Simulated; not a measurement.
# Single-point calculation, with input and output: AlGa₃O₆

System: AlGa₃O₆ (10 atoms in the cell).
Method: DFT PBE, scalar-relativistic, plane waves, PAW, no spin polarisation.

The structure was made by a generator, so it may or may not be a known phase.

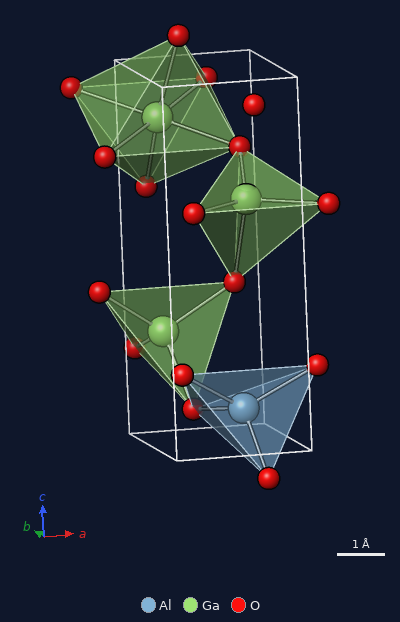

The input geometry (polyhedral view of the cell of the calculation, seen slightly off an axis; polyhedra are completed across the faces of the cell).

Summary:

- outcome: converged
- space group (tolerance 0.01 Å): P1 (1)
- electrons treated: 78
- free energy: −15296.6937 eV
- Fermi energy: 7.043 eV
- gap on the k-point mesh: 2.44 eV
- pressure: 0.00 GPa
- largest force (length of the vector): 0.009 eV/Å
- hardware: 1 thread of Intel Xeon (Granite Rapids), 96 GiB of memory available, shared host
- wall time: 5.1 s
- peak memory: 0.4 GiB

Input file:
```yaml
crystal:
  lattice:
    - [3.0539694152, 0.0014369749, 0.0008283877]
    - [0.5814366977, 4.921123426, 0.0026393699]
    - [0.4425479311, 1.5065093418, 7.8727351001]
  atoms:
    - { symbol: Al, position: [0.6227234983, 0.3322610788, 0.1004363428] }
    - { symbol: Ga, position: [0.2858723093, 0.9601826542, 0.8421445987] }
    - { symbol: Ga, position: [0.2119247851, 0.8020026961, 0.2829990275] }
    - { symbol: Ga, position: [0.7520795106, 0.4813864949, 0.6453606942] }
    - { symbol: O, position: [0.7161023388, 0.6966687663, 0.408790937] }
    - { symbol: O, position: [0.3692943005, 0.678876945, 0.0792257496] }
    - { symbol: O, position: [0.2904606365, 0.2743488809, 0.6341708912] }
    - { symbol: O, position: [0.8178226582, 0.7627536813, 0.7627723405] }
    - { symbol: O, position: [0.7336465246, 0.1775569356, 0.9201647663] }
    - { symbol: O, position: [0.1314733982, 0.1906618571, 0.2122347024] }
basis:
  ecutwfc: 420
kpoints:
  mp_grid: { grid: [4, 4, 2] }
hamiltonian:
  xc: pbe
scf:
  occupations: { method: gaussian, width: 0.1 }
  lower_state_search: "off"
output:
  forces: true
  stress: true
  eigenvalues: true
```

Run as:
```bash
dft run input.yaml --threads 1 --pin off --max-ram 2560MiB --backend cpu --events-out ev --progress --plain --runs-dir out
```

The program's output:
```
Engine: dft, x86_64-unknown-linux-gnu
Pseudopotentials: kind: paw
Pseudopotential: Al, paw, valence charge 3, recommended cutoff 420 eV (normal), Al.paw
Pseudopotential: Ga, paw, valence charge 13, recommended cutoff 420 eV (normal), Ga.paw
Pseudopotential: O, paw, valence charge 6, recommended cutoff 420 eV (normal), O.paw
Functional definition: PBE
  parameter kappa = 0.804
  parameter beta = 0.06672455060314922
  exchange = pbe_x(kappa = kappa, mu = beta*pi^2/3)
  correlation = pbe_c(beta = beta)
Crystal: 10 atoms, lattice volume = 118.299 Å³
Basis set: ecut = 420 eV, 2307 PW (Γ), exchange–correlation on 48×72×108 points (8 copies of the dense FFT grid, shifted against one another)
Bands: 49, of which v1, the nominal top of the filled ones, is band 39 counted from 1 (38 counted from 0)
Symmetry: 1 space group operations
Space group: P1 (ITA 1), of the structure as read, at distance tolerance 4.9e-5 Å
k-points: 20 of 32 (time reversal used)
Non-local potential: Al, projectors of the file, l = 0: 2, l = 1: 2, l = 2: 1
Non-local potential: Ga, projectors of the file, l = 0: 2, l = 1: 2, l = 2: 3, l = 3: 1
Non-local potential: O, projectors of the file, l = 0: 2, l = 1: 2, l = 2: 1
PAW form: soft (Blöchl's): semilocal exchange-correlation on the pseudo side does not see the compensation charge
PAW one-centre angular grid: Al, 110 points (default); XC on 64 Gauss nodes
PAW one-centre angular grid: Ga, 590 points (default); XC on 64 Gauss nodes
PAW one-centre angular grid: O, 110 points (default); XC on 64 Gauss nodes
Initial density: superposition of atomic densities (neutral atoms: chi_scale 0, normalization atom), corrected by the library's trained network
Initial wavefunctions: pseudopotential atomic-orbital guess
Functional: x = pbe(κ = 0.804, μ = 0.2195149727645171), c = pbe(β = 0.06672455060314922)
SCF iter   1: F=—  HF=-15296.692388 eV  |F-HF|=—  |Δ(HF+E_count)|=         —  Δρ=2.11e-3  dr2=4.30e-3  ethr=1.77e-3  ⟨swp⟩=6.3  Hψ=3856  notcnv=0  defer=13
preconditioner: auto → Resta (q_TF=auto, 2.545 Å⁻¹)  ε∞=4.2  [insulator: Δε(μ)=2.424 eV  Ē_g=16.923 eV  σ=0.100 eV  W_gap=1.00  n_scr=28 (ndim 8)  ℏωp=30.2 eV  f_vac=0.089  D(μ)=0.00/eV (n_scr^D=0)  ε∞_Penn≈4.2]
SCF iter   2: F=—  HF=-15296.693311 eV  |F-HF|=—  |Δ(HF+E_count)|=   9.23e-4  Δρ=1.09e-3  dr2=8.13e-4  ethr=5.51e-6  ⟨swp⟩=2.0  Hψ=1920  notcnv=0  defer=18
SCF iter   3: F=—  HF=-15296.693615 eV  |F-HF|=—  |Δ(HF+E_count)|=   3.04e-4  Δρ=5.00e-4  dr2=2.88e-4  ethr=1.04e-6  ⟨swp⟩=2.6  Hψ=1492  notcnv=0  defer=6
automatic band count: iteration 3 solves 48 bands in place of 49: the levels show a gap, and the empty bands left out lie too high to hold charge; the band table lists the bands solved (type scf.n_extra_bands for more)
SCF iter   4: F=—  HF=-15296.693734 eV  |F-HF|=—  |Δ(HF+E_count)|=   1.19e-4  Δρ=1.11e-4  dr2=1.55e-5  ethr=3.69e-7  ⟨swp⟩=2.0  Hψ=1275  notcnv=0  defer=6
SCF iter   5: F=—  HF=-15296.693708 eV  |F-HF|=—  |Δ(HF+E_count)|=   2.57e-5  Δρ=8.62e-5  dr2=7.32e-6  ethr=1.99e-8  ⟨swp⟩=2.0  Hψ=1648  notcnv=0  defer=6
SCF iter   6: F=—  HF=-15296.693708 eV  |F-HF|=—  |Δ(HF+E_count)|=   5.90e-7  Δρ=1.92e-5  dr2=4.75e-7  ethr=9.39e-9  ⟨swp⟩=2.0  Hψ=1634  notcnv=0  defer=6
SCF iter   7: F=-15296.693708 eV  HF=-15296.693708 eV  |F-HF|=3.16e-8  |Δ(HF+E_count)|=   2.83e-7  Δρ=8.01e-6  dr2=8.57e-8  ethr=1.28e-10  ⟨swp⟩=10.3  Hψ=4189  notcnv=0
SCF 1 converged in 7 iterations: F = -15296.693708 eV  dr2 = 8.57e-8
  greatest PAW one-centre occupation: 0.998 electrons in one spin orbital (limit 2), on the Ga atom at site 1 (counted from 0), in its partial waves of l = 2
```

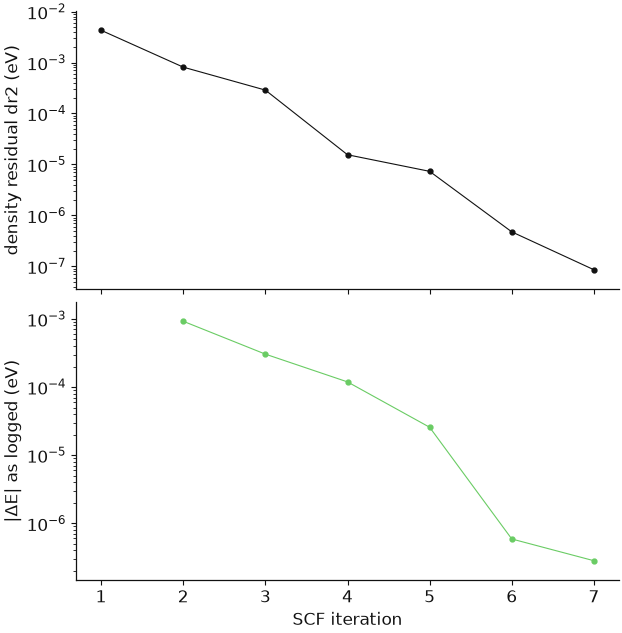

Convergence of the self-consistent field: density residual dr2 and size of the energy change against the SCF iteration. The residual falls at every step.

```
SCF converged after 7 iterations
Free energy (F): -15296.693708 eV
Harris-Foulkes:  -15296.693708 eV  (|F-HF|=3.16e-8)
Internal energy: -15296.693708 eV  (E = F + TS)
E sigma→0 (E₀):  -15296.693708 eV
Fermi energy:    7.042514 eV
--- Per-component energies (eV) ---
  E_band       = -223.697690
  E_kinetic    = 1426.215294
  E_local      = -8866.330711  (includes V_loc(G=0)·N_el)
  E_nonlocal   = 1596.336814
  E_hartree    = 3940.871062
  E_xc         = -684.568871
  E_vxc        = -762.366808  (∫ρ·V_xc dr)
  E_paw        = -7411.036176  (= ΣΔE_a)
  E_vpaw       = -1499.298606  (= ΣTr[D̂ρ^β])
  E_aug_tail   = 0.014360  (compensation charges beyond the density's cutoff)
  E_ewald      = -5298.195479
  E_smearing   = -0.000000  (= −TS)
  E_closure    = 0.000000  (closes the sum)
  Σ components = -15296.693708   (vs F -15296.693708, Δ=0.00e0)
--- Forces (eV/Å), atoms counted from 1 ---
  atom   1  Al    -0.00300543     0.00081062     0.00286527
  atom   2  Ga     0.00323972    -0.00535368    -0.00078222
  atom   3  Ga     0.00120037    -0.00383808     0.00541153
  atom   4  Ga    -0.00083258     0.00184113     0.00513321
  atom   5  O     -0.00151398    -0.00019567    -0.00460399
  atom   6  O      0.00140670    -0.00127088     0.00151984
  atom   7  O      0.00096485    -0.00108569     0.00137549
  atom   8  O     -0.00357135     0.00072989    -0.00055488
  atom   9  O      0.00209849     0.00360827    -0.00218754
  atom  10  O      0.00002319     0.00474642    -0.00813768
  max |Σ_I F_I| component: 3.90e-5 eV/Å
--- Stress (GPa, compression-positive) ---
        0.117477       0.024050       0.011296
        0.024074      -0.054576       0.031453
        0.011326       0.031431      -0.061797
  P = ⅓ Tr σ = 0.0004 GPa (0.004 kbar)
--- Band table (eV; the first three rows and the last of 20) ---
  k-point 0: bands = ["-12.6634", "-12.0509", "-11.8836", "-11.2833", "-10.9982", "-10.5978", "-7.3670", "-7.2570", "-7.1013", "-7.0342", "-6.9779", "-6.7887", "-6.7378", "-6.6680", "-6.6353", "-6.5619", "-6.5327", "-6.4946", "-6.4498", "-6.3243", "-6.0009", "-0.7360", "0.4783", "1.2252", "1.9556", "2.3527", "2.7807", "3.2590", "3.4227", "3.5492", "3.8735", "4.3772", "4.5272", "4.7032", "5.1771", "5.4127", "5.4659", "5.7017", "5.8147", "8.2608", "11.2681", "12.2911", "12.7687", "13.9453", "14.3094", "15.1157", "15.1679", "16.4365"]
  k-point 1: bands = ["-12.5862", "-12.2598", "-11.7649", "-11.2544", "-11.0110", "-10.5990", "-7.3670", "-7.2580", "-7.1015", "-7.0375", "-6.9721", "-6.7876", "-6.7305", "-6.6607", "-6.6349", "-6.5613", "-6.5347", "-6.4966", "-6.4490", "-6.3051", "-6.0334", "-0.4583", "-0.2610", "1.6506", "2.0096", "2.6781", "2.8157", "2.9809", "3.5070", "3.8572", "3.8825", "4.3219", "4.4152", "4.7632", "4.8631", "5.2799", "5.3792", "5.5862", "5.7090", "9.6050", "9.7025", "12.9089", "13.0325", "13.8848", "14.2149", "14.9828", "15.0181", "16.3463"]
  k-point 2: bands = ["-12.5404", "-12.1127", "-11.7942", "-11.3555", "-11.0579", "-10.6486", "-7.3668", "-7.2546", "-7.1016", "-7.0491", "-7.0144", "-6.7853", "-6.7219", "-6.6680", "-6.6457", "-6.5564", "-6.5288", "-6.4844", "-6.4486", "-6.3627", "-6.0400", "-0.3606", "0.3459", "1.2936", "2.0377", "2.3001", "2.8012", "3.0121", "3.5530", "3.6835", "3.9405", "4.1669", "4.4560", "4.7593", "4.9422", "5.4240", "5.4680", "5.6252", "5.7745", "9.2129", "11.2134", "12.1169", "12.4599", "13.1808", "14.1728", "15.2720", "15.7530", "16.1024"]
  k-point 19: bands = ["-11.8771", "-11.7544", "-11.2435", "-11.1519", "-10.8770", "-10.8006", "-7.2306", "-7.1950", "-7.0421", "-7.0037", "-6.8817", "-6.6911", "-6.6098", "-6.5954", "-6.5523", "-6.5167", "-6.5005", "-6.4050", "-6.3899", "-6.0263", "-5.7157", "-0.6776", "-0.5235", "0.3476", "0.6786", "1.5930", "1.6718", "2.2679", "2.4471", "2.9864", "3.1098", "3.7937", "3.9381", "4.3448", "4.6557", "4.8928", "5.0329", "5.4978", "5.6881", "11.5641", "12.6803", "12.7656", "13.5195", "14.2507", "14.4936", "14.9548", "15.8896", "16.1256"]
```

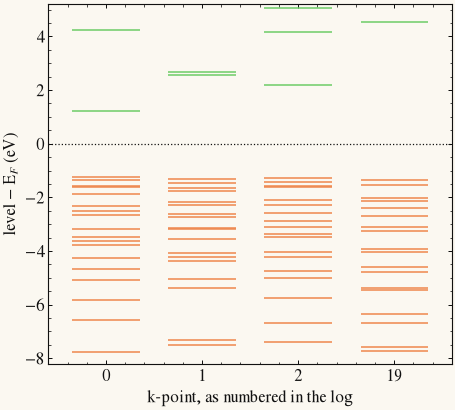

Kohn–Sham levels near the Fermi level (dotted) at the few k-points that the log prints; levels within 0.02 eV of each other stand side by side. Among these points the highest filled and lowest empty levels are 2.45 eV apart, which is the gap on the mesh.
